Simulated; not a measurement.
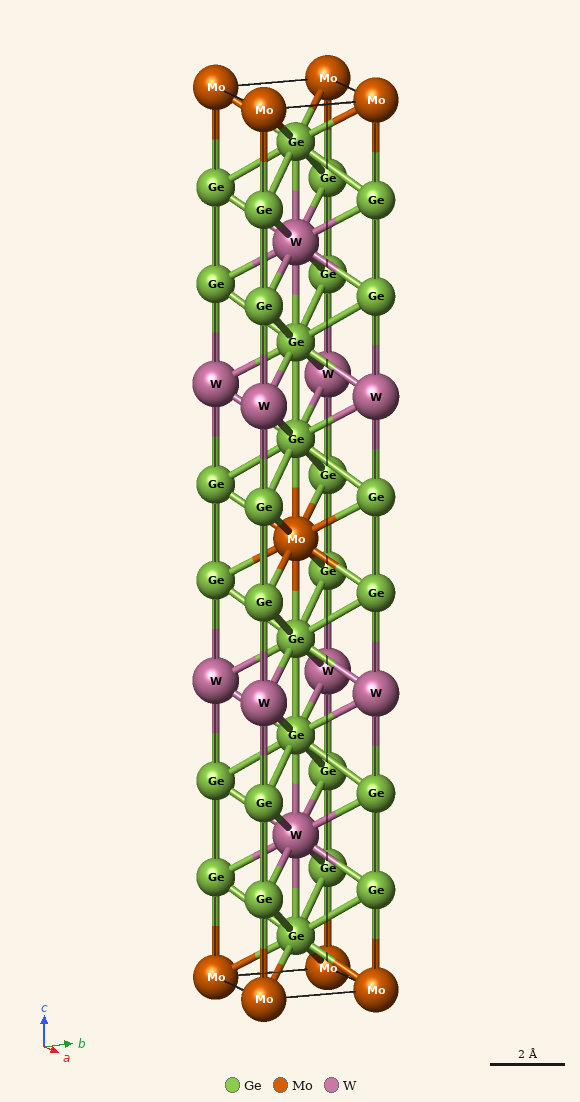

Drawn in the ball-and-stick manner and seen slightly off an axis. The wireframe shows the conventional unit cell. Cell: a = 3.34 Å, b = 3.34 Å, c = 24.86 Å, α = 90.00°, β = 90.00°, γ = 90.00°.

The structure comes from a structure type filled with these elements by a generator (whether the compound takes this form wasn't checked). Earlier steps of the study may have refined or changed the cell and positions. It went into a calculation with the program.

### Characterise what is shown.

The material is Ge₆MoW₂. Its lattice is body-centred tetragonal, its space group I4/mmm (No. 139). The cell comprises 2 formula units: 12 Ge, 2 Mo, 4 W. With all contacts inside bonding distance counted, the coordination numbers are Ge 10, Mo 10 and W 10. Not all metal-metal contacts are counted.

Calculation details: unnamed code, DFT r2SCAN, scalar-relativistic, plane waves, PAW; a 500 eV plane-wave basis, k-points about 0.17 Å⁻¹ apart, Gaussian smearing of 0.1 eV, no spin polarisation.

### Is the electronic structure metallic or gapped?

A metal: bands cross the Fermi level.

### List the Bader charges.

Ge -0.19 e; Mo +0.38 e; W +0.37 e.

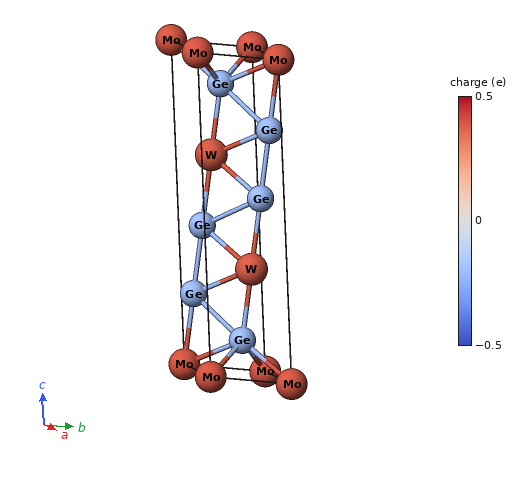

The atoms coloured by those charges. The run's cell of 9 atoms is drawn in a reduced setting, so axes and origin can differ from the first picture.

### Do the forces and the stress vanish for this geometry?

No. The largest force is 0.16 eV/Å, on Ge. The pressure is -4.4 GPa, so the cell would contract.

Cost: the r2SCAN single point behind this (9 atoms in its input) needed 7.5 min (wall time) on 4 threads of Arm Neoverse V2, with a peak memory of 5.7 GiB. Launch command: `dft run input.yaml --threads 4 --pin off --max-ram 8192MiB --backend cpu --events-out ev --progress --plain --runs-dir out`. The host was shared, and the program was a development build.
